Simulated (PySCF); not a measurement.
Run report: C2H10BNSi, geometry relaxation

System: C2H10BNSi.
Method: PBE0-D3(BJ)/def2-SVP geometry optimisation, gas phase (PySCF 2.14.0).

It belongs to a series of runs on one base structure; here: H on Si replaced by BMe2.

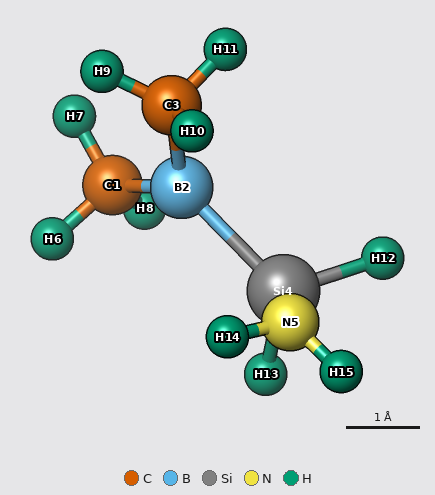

**Figure 1.** The structure as given in the input (ball-and-stick view, seen at a tilt; atoms are numbered from 1 in the order of the input). Bond lengths as drawn: B–C 1.55 to 1.58 Å, B–Si 2.00 Å, C–H 1.06 to 1.12 Å, H–N 1.01 Å, H–Si 1.47 to 1.48 Å and N–Si 1.72 Å.

**Input file**
```
{"job": {"xc": "PBE0", "basis": "def2-SVP", "d3": "d3bj", "grid": 1, "shake": 0.01, "kind": "geom"}, "charge": 0, "multiplicity": 1}
C     -1.657200     0.659040     0.978690
B     -0.574550    -0.065010     0.136890
C     -1.024280    -0.884380    -1.139370
Si     1.353700     0.006860     0.673820
N      2.283770     0.120420    -0.772420
H     -1.657410     1.745600     0.693710
H     -2.684830     0.337790     0.790900
H     -1.482920     0.667600     2.043490
H     -1.959590    -0.575540    -1.543500
H     -0.258850    -0.899200    -1.911400
H     -1.131440    -1.924740    -0.807660
H      1.851470    -1.221520     1.313630
H      1.633300     1.082350     1.644580
H      2.008960     0.814360    -1.446880
H      3.284540     0.118980    -0.661720
```

The first line tells a small driver script what to run in PySCF; the rest is the geometry in Å.

Machine: 1 CPU thread, shared host.

Run as:
```bash
OMP_NUM_THREADS=1 python <driver script> task.json out
```

**Log**
```
step   0  E = -450.81115131  max force = 0.025051
step   1  E = -450.81634986  max force = 0.005192
step   2  E = -450.81661951  max force = 0.001562
step   3  E = -450.81670605  max force = 0.000752
step   4  E = -450.81678576  max force = 0.001755
step   5  E = -450.81687045  max force = 0.001487
step   6  E = -450.81692538  max force = 0.000866
step   7  E = -450.81696083  max force = 0.000721
step   8  E = -450.81698792  max force = 0.001080
step   9  E = -450.81700521  max force = 0.000692
step  10  E = -450.81701200  max force = 0.000324
optimisation converged
```

**Trajectory as extended XYZ (Å, eV, eV/Å), 11 frames, from step=0 to step=10**
```
15
Properties=species:S:1:pos:R:3:forces:R:3 step=0 energy=-12267.19626
C    -1.6572    0.6590    0.9787   -0.4135   0.7826  -0.4087
B    -0.5746   -0.0650    0.1369   -0.6054  -0.4012  -0.3420
C    -1.0243   -0.8844   -1.1394    1.2882   0.2718   0.8290
Si    1.3537    0.0069    0.6738   -0.0268  -0.0526  -0.1957
N     2.2838    0.1204   -0.7724    0.1430  -0.1569  -0.3521
H    -1.6574    1.7456    0.6937    0.2162  -0.4127   0.0180
H    -2.6848    0.3378    0.7909   -0.2784  -0.2266  -0.0827
H    -1.4829    0.6676    2.0435    0.2114   0.0153   0.8206
H    -1.9596   -0.5755   -1.5435   -1.2063   0.3621  -0.4864
H    -0.2589   -0.8992   -1.9114    0.3191  -0.0942  -0.3904
H    -1.1314   -1.9247   -0.8077   -0.0359  -0.3319   0.1527
H     1.8515   -1.2215    1.3136   -0.0091  -0.5199   0.3966
H     1.6333    1.0823    1.6446    0.0065   0.4641   0.4669
H     2.0090    0.8144   -1.4469   -0.0190   0.2763  -0.3148
H     3.2845    0.1190   -0.6617    0.4099   0.0237  -0.1110
15
Properties=species:S:1:pos:R:3:forces:R:3 step=1 energy=-12267.33772
C    -1.6381    0.5183    1.2083    0.1112  -0.0929   0.1294
B    -0.5337   -0.1100    0.2877    0.0200   0.1657  -0.0335
C    -0.9054   -0.7909   -1.0699   -0.2670   0.0756  -0.1104
Si    1.4365   -0.0132    0.7877   -0.1051   0.0397   0.2245
N     2.4028    0.0877   -0.6659    0.0648  -0.0089   0.0326
H    -1.6609    1.5828    0.8967    0.0157   0.0349  -0.0345
H    -2.6535    0.1288    1.0456   -0.0586  -0.0402  -0.0231
H    -1.4147    0.5407    2.2892    0.0201  -0.0251  -0.1094
H    -1.8740   -0.4604   -1.4970    0.1829  -0.0964   0.0763
H    -0.1192   -0.7764   -1.8393    0.0178   0.0088   0.0306
H    -1.0349   -1.8587   -0.7962   -0.0176  -0.0333  -0.0060
H     1.8313   -1.2709    1.5241    0.0157   0.0884  -0.0903
H     1.6670    1.1026    1.7904    0.0356  -0.0776  -0.0879
H     2.1437    0.8004   -1.3420    0.0034  -0.0326   0.0221
H     3.4145    0.0697   -0.5709   -0.0387  -0.0062  -0.0204
15
Properties=species:S:1:pos:R:3:forces:R:3 step=2 energy=-12267.34506
C    -1.6389    0.5099    1.2098   -0.0096  -0.0352   0.0654
B    -0.5353   -0.0954    0.2814    0.0145   0.0437  -0.0803
C    -0.9132   -0.7815   -1.0741   -0.0411   0.0062  -0.0117
Si    1.4319    0.0036    0.7917   -0.0458   0.0133   0.0485
N     2.4065    0.0780   -0.6573    0.0242   0.0017  -0.0016
H    -1.6729    1.5776    0.9051   -0.0012  -0.0015  -0.0031
H    -2.6520    0.1078    1.0486    0.0073   0.0003  -0.0026
H    -1.4041    0.5220    2.2854    0.0071   0.0002  -0.0076
H    -1.8813   -0.4645   -1.4971    0.0255  -0.0107   0.0148
H    -0.1275   -0.7604   -1.8437    0.0096  -0.0042   0.0037
H    -1.0334   -1.8514   -0.8003    0.0064   0.0025   0.0009
H     1.8306   -1.2473    1.5245   -0.0025  -0.0004   0.0036
H     1.6784    1.1205    1.7799    0.0082  -0.0037  -0.0144
H     2.1557    0.7818   -1.3445    0.0034  -0.0042  -0.0076
H     3.4169    0.0498   -0.5611   -0.0059  -0.0079  -0.0080
15
Properties=species:S:1:pos:R:3:forces:R:3 step=3 energy=-12267.34741
C    -1.6396    0.5016    1.2192   -0.0331  -0.0203  -0.0111
B    -0.5399   -0.0822    0.2730    0.0332  -0.0106  -0.0325
C    -0.9127   -0.7723   -1.0822    0.0210   0.0066   0.0259
Si    1.4242    0.0197    0.7899    0.0118  -0.0027  -0.0387
N     2.4079    0.0665   -0.6553   -0.0021   0.0064   0.0026
H    -1.6876    1.5719    0.9248   -0.0076  -0.0065   0.0081
H    -2.6500    0.0899    1.0645    0.0096   0.0071   0.0070
H    -1.3906    0.5048    2.2909    0.0045   0.0013   0.0177
H    -1.8828   -0.4684   -1.5041   -0.0375   0.0136  -0.0172
H    -0.1260   -0.7428   -1.8505   -0.0024  -0.0029  -0.0001
H    -1.0194   -1.8435   -0.8077    0.0090   0.0077   0.0072
H     1.8160   -1.2253    1.5338   -0.0122  -0.0164   0.0302
H     1.6777    1.1438    1.7649   -0.0007   0.0218   0.0082
H     2.1669    0.7596   -1.3566    0.0014   0.0026  -0.0061
H     3.4173    0.0273   -0.5564    0.0052  -0.0077  -0.0011
15
Properties=species:S:1:pos:R:3:forces:R:3 step=4 energy=-12267.34958
C    -1.6417    0.4835    1.2284   -0.0060   0.0159  -0.0252
B    -0.5396   -0.0658    0.2637   -0.0074  -0.0503   0.0193
C    -0.9181   -0.7548   -1.0893    0.0789   0.0122   0.0068
Si    1.4226    0.0434    0.7844    0.0460  -0.0189  -0.0902
N     2.4185    0.0492   -0.6542   -0.0263   0.0063   0.0160
H    -1.7138    1.5571    0.9510   -0.0096  -0.0069   0.0144
H    -2.6455    0.0547    1.0781    0.0109   0.0005   0.0076
H    -1.3794    0.4748    2.2966   -0.0066   0.0047   0.0303
H    -1.8962   -0.4649   -1.5011   -0.0501   0.0217  -0.0215
H    -0.1380   -0.7134   -1.8637   -0.0136  -0.0076  -0.0147
H    -1.0052   -1.8276   -0.8147    0.0061   0.0034   0.0097
H     1.7991   -1.1905    1.5555   -0.0184  -0.0090   0.0324
H     1.6808    1.1835    1.7387   -0.0097   0.0284   0.0100
H     2.1913    0.7258   -1.3757   -0.0014   0.0056   0.0003
H     3.4265   -0.0045   -0.5497    0.0071  -0.0059   0.0050
15
Properties=species:S:1:pos:R:3:forces:R:3 step=5 energy=-12267.35189
C    -1.6403    0.4590    1.2458    0.0115   0.0354  -0.0423
B    -0.5408   -0.0487    0.2535   -0.0100  -0.0642   0.0538
C    -0.9218   -0.7309   -1.1017    0.0576   0.0327  -0.0013
Si    1.4192    0.0737    0.7728    0.0502  -0.0245  -0.0765
N     2.4292    0.0225   -0.6542   -0.0264  -0.0030   0.0193
H    -1.7449    1.5357    0.9929   -0.0073  -0.0087   0.0100
H    -2.6352    0.0080    1.1038    0.0008  -0.0053   0.0071
H    -1.3600    0.4354    2.3097   -0.0088  -0.0011   0.0178
H    -1.9109   -0.4577   -1.4999   -0.0316   0.0106  -0.0142
H    -0.1526   -0.6724   -1.8859   -0.0164  -0.0030  -0.0108
H    -0.9834   -1.8062   -0.8301   -0.0025  -0.0029   0.0061
H     1.7722   -1.1379    1.5906   -0.0082   0.0034   0.0197
H     1.6774    1.2420    1.6935   -0.0114   0.0231   0.0018
H     2.2184    0.6750   -1.4022   -0.0021   0.0088   0.0045
H     3.4351   -0.0469   -0.5404    0.0045  -0.0013   0.0051
15
Properties=species:S:1:pos:R:3:forces:R:3 step=6 energy=-12267.35338
C    -1.6371    0.4370    1.2594    0.0207   0.0315  -0.0137
B    -0.5392   -0.0409    0.2494   -0.0122  -0.0445   0.0414
C    -0.9276   -0.7094   -1.1100    0.0176   0.0311  -0.0135
Si    1.4206    0.0958    0.7619    0.0179  -0.0196  -0.0159
N     2.4393   -0.0026   -0.6542   -0.0140  -0.0121   0.0050
H    -1.7668    1.5148    1.0256   -0.0027  -0.0034  -0.0009
H    -2.6244   -0.0315    1.1217   -0.0038  -0.0074   0.0018
H    -1.3469    0.4021    2.3209   -0.0068  -0.0024   0.0017
H    -1.9262   -0.4443   -1.4926   -0.0013  -0.0003  -0.0002
H    -0.1715   -0.6364   -1.9054   -0.0081  -0.0002  -0.0049
H    -0.9727   -1.7877   -0.8461   -0.0067  -0.0053  -0.0018
H     1.7586   -1.0896    1.6248    0.0078   0.0126   0.0020
H     1.6734    1.2933    1.6476   -0.0091   0.0100  -0.0082
H     2.2384    0.6288   -1.4228    0.0002   0.0077   0.0050
H     3.4438   -0.0790   -0.5321    0.0004   0.0023   0.0021
15
Properties=species:S:1:pos:R:3:forces:R:3 step=7 energy=-12267.35435
C    -1.6332    0.4230    1.2696    0.0135   0.0053   0.0128
B    -0.5373   -0.0427    0.2511   -0.0031  -0.0077   0.0097
C    -0.9319   -0.6948   -1.1145   -0.0221   0.0172  -0.0100
Si    1.4231    0.1058    0.7557   -0.0143  -0.0111   0.0371
N     2.4434   -0.0230   -0.6550    0.0015  -0.0170  -0.0136
H    -1.7750    1.5008    1.0446    0.0016   0.0013  -0.0097
H    -2.6167   -0.0542    1.1337   -0.0048  -0.0034  -0.0017
H    -1.3397    0.3823    2.3303   -0.0011  -0.0009  -0.0103
H    -1.9354   -0.4289   -1.4857    0.0173  -0.0055   0.0074
H    -0.1848   -0.6111   -1.9171    0.0027   0.0017   0.0032
H    -0.9719   -1.7764   -0.8623   -0.0056  -0.0027  -0.0077
H     1.7613   -1.0550    1.6515    0.0178   0.0145  -0.0077
H     1.6676    1.3280    1.6109   -0.0049  -0.0003  -0.0113
H     2.2443    0.5938   -1.4359    0.0029   0.0052   0.0028
H     3.4476   -0.0972   -0.5289   -0.0012   0.0034  -0.0011
15
Properties=species:S:1:pos:R:3:forces:R:3 step=8 energy=-12267.35508
C    -1.6289    0.4110    1.2795    0.0017  -0.0205   0.0294
B    -0.5353   -0.0481    0.2558    0.0021   0.0219  -0.0161
C    -0.9368   -0.6811   -1.1170   -0.0357  -0.0019  -0.0043
Si    1.4263    0.1109    0.7525   -0.0281  -0.0038   0.0555
N     2.4441   -0.0447   -0.6566    0.0079  -0.0161  -0.0231
H    -1.7775    1.4882    1.0576    0.0038   0.0050  -0.0127
H    -2.6104   -0.0712    1.1445   -0.0021   0.0022  -0.0031
H    -1.3340    0.3673    2.3397    0.0032   0.0030  -0.0122
H    -1.9424   -0.4094   -1.4782    0.0200  -0.0037   0.0079
H    -0.1957   -0.5869   -1.9240    0.0093   0.0015   0.0061
H    -0.9769   -1.7665   -0.8807   -0.0018   0.0015  -0.0088
H     1.7761   -1.0229    1.6771    0.0176   0.0107  -0.0088
H     1.6617    1.3578    1.5749   -0.0011  -0.0049  -0.0081
H     2.2427    0.5586   -1.4474    0.0040   0.0028   0.0003
H     3.4486   -0.1125   -0.5296   -0.0010   0.0023  -0.0022
15
Properties=species:S:1:pos:R:3:forces:R:3 step=9 energy=-12267.35555
C    -1.6252    0.4012    1.2892   -0.0066  -0.0282   0.0225
B    -0.5342   -0.0523    0.2603    0.0039   0.0269  -0.0190
C    -0.9410   -0.6689   -1.1186   -0.0237  -0.0119   0.0015
Si    1.4282    0.1142    0.7512   -0.0188   0.0002   0.0356
N     2.4415   -0.0658   -0.6587    0.0044  -0.0100  -0.0180
H    -1.7780    1.4778    1.0672    0.0031   0.0049  -0.0090
H    -2.6056   -0.0840    1.1560    0.0007   0.0050  -0.0017
H    -1.3274    0.3569    2.3483    0.0042   0.0051  -0.0069
H    -1.9467   -0.3906   -1.4732    0.0104   0.0009   0.0031
H    -0.2023   -0.5655   -1.9267    0.0077   0.0008   0.0046
H    -0.9827   -1.7574   -0.8979    0.0008   0.0038  -0.0047
H     1.7936   -0.9950    1.6983    0.0092   0.0040  -0.0038
H     1.6573    1.3816    1.5436    0.0013  -0.0034  -0.0021
H     2.2373    0.5259   -1.4577    0.0032   0.0016  -0.0009
H     3.4467   -0.1276   -0.5330    0.0003   0.0003  -0.0012
15
Properties=species:S:1:pos:R:3:forces:R:3 step=10 energy=-12267.35574
C    -1.6236    0.3972    1.2943   -0.0051  -0.0167   0.0072
B    -0.5342   -0.0527    0.2623    0.0017   0.0133  -0.0064
C    -0.9428   -0.6630   -1.1190   -0.0048  -0.0082   0.0016
Si    1.4287    0.1153    0.7513   -0.0042   0.0013   0.0083
N     2.4384   -0.0767   -0.6607   -0.0011  -0.0039  -0.0071
H    -1.7781    1.4734    1.0704    0.0010   0.0024  -0.0035
H    -2.6038   -0.0889    1.1628    0.0013   0.0032   0.0001
H    -1.3232    0.3546    2.3525    0.0020   0.0041  -0.0012
H    -1.9476   -0.3807   -1.4722    0.0010   0.0028  -0.0006
H    -0.2033   -0.5560   -1.9259    0.0024   0.0000   0.0013
H    -0.9860   -1.7526   -0.9052    0.0003   0.0025  -0.0004
H     1.8026   -0.9833    1.7067    0.0014  -0.0003   0.0002
H     1.6573    1.3908    1.5304    0.0016  -0.0008   0.0007
H     2.2332    0.5104   -1.4628    0.0017   0.0013  -0.0004
H     3.4439   -0.1372   -0.5366    0.0009  -0.0010   0.0000
```

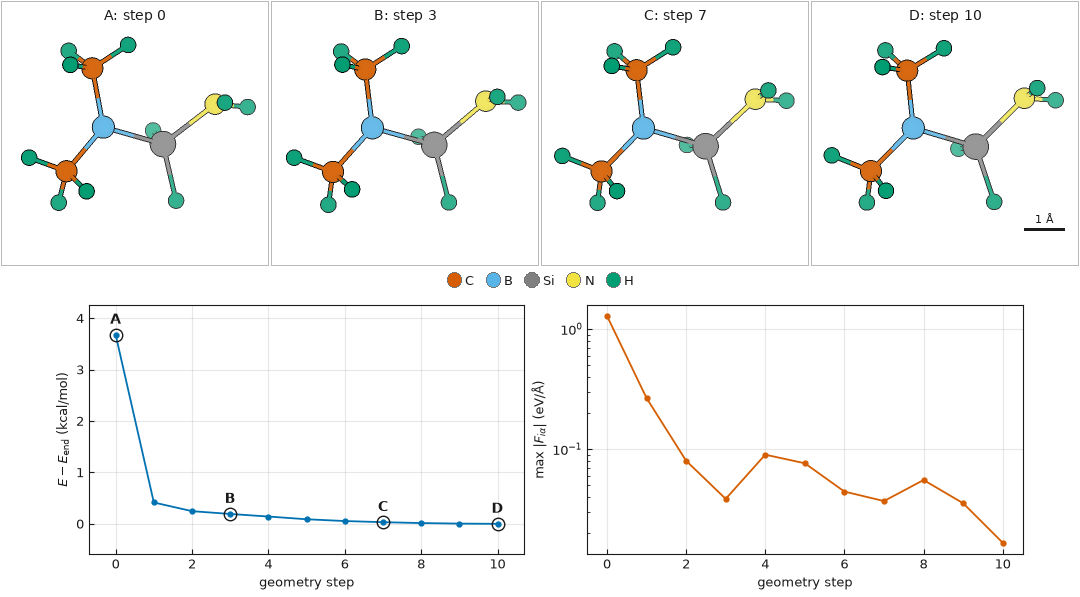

**Figure 2.** Frames of the relaxation (ball-and-stick view, seen at a tilt) above the curves, on which the letters mark them (steps are counted from 0).

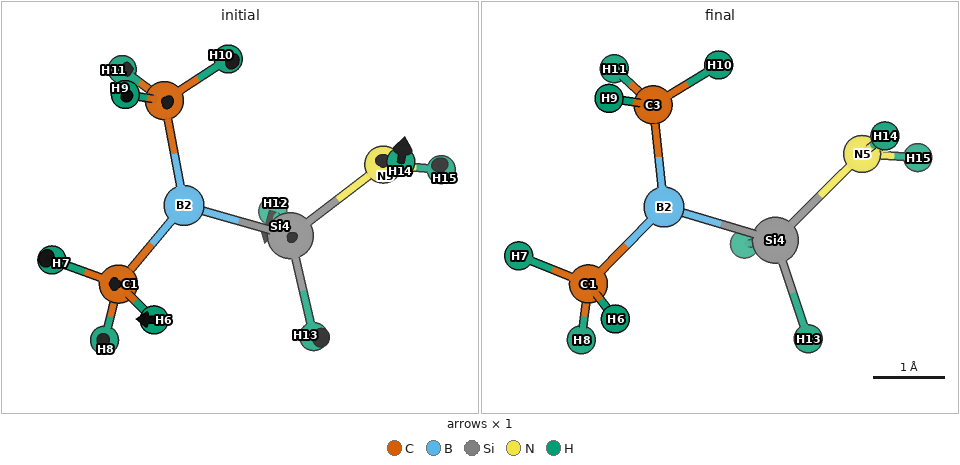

**Figure 3.** Before (left) and after (right) the relaxation, at one scale (ball-and-stick view, seen at a tilt). The black arrows give the displacements, at true length. The energy falls by 3.68 kcal/mol in 10 geometry steps. Largest force component: 1.3 eV/Å at the start, 0.017 eV/Å at the end. The largest moves after the best rigid fit, 0.49 Å, are those of H12 and H13. By element the largest moves are H 0.49 Å, N 0.26 Å, C 0.22 Å, Si 0.16 Å, B 0.07 Å. Among the contacts that change: C3–H9 1.065 → 1.102 Å, Si4–H13 1.476 → 1.512 Å, Si4–H12 1.472 → 1.503 Å, B2–Si4 2.003 → 2.030 Å. Among the angles that change: B2–Si4–H12 114.3° → 109.5°, B2–C1–H6 108.3° → 104.0°, B2–Si4–N5 107.3° → 110.8°. (Atoms are counted from 1 in the order of the input.)

**Results in brief**

```json
{"quantity": "outcome", "value": "converged"}
{"quantity": "total energy", "value": "−450.817012 hartree"}
{"quantity": "dipole moment", "value": "1.19 D"}
{"quantity": "point group", "value": "C1"}
{"quantity": "wall time", "value": "63 s"}
{"quantity": "peak memory", "value": "0.52 GiB"}
```

Hardware used: one thread of Arm Neoverse V1. The machine was shared with other jobs.
